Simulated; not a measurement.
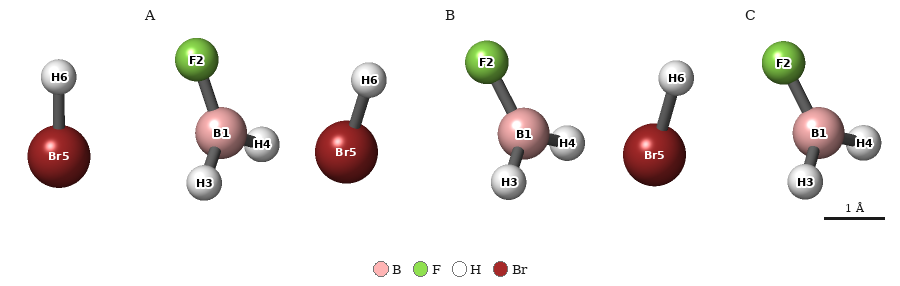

3 geometries from one relaxation of BH₃BrF, in shuffled order. Style: ball-and-stick. Shown at a tilt.

The run was meant to prepare an end point of a later path (reaction) calculation, from a guessed geometry; whether the relaxed structure still is that end point isn't judged here.

Theory: RKS B3LYP-D4/def2-SVP. Settings: no spin polarisation; force threshold 0.03 eV/Å; at most 50 steps.

Put them in the order of the run, from the start to the converged end.

Answer. C, B, A. They are steps 0, 2, 14, at +0.087 eV, +0.030 eV relative to the last. H6 moves most after the best rigid fit: 0.33 Å. By element the largest moves are H 0.33 Å, F 0.27 Å, Br 0.08 Å, B 0.05 Å. Some distances before and after: Br5–H6 1.501 → 1.430 Å. After 12 accepted moves (14 points after the start) the energy has fallen by 0.087 eV. Largest force component: 1.3 eV/Å at the start, 0.018 eV/Å at the end. The line search rejected the trial steps at points 9, 13 of the run, counted from 0. Cost: 14 s on 1 thread of AMD EPYC 9R45 96-Core Processor (Zen 5), on a shared host, peak memory 0.17 GiB.
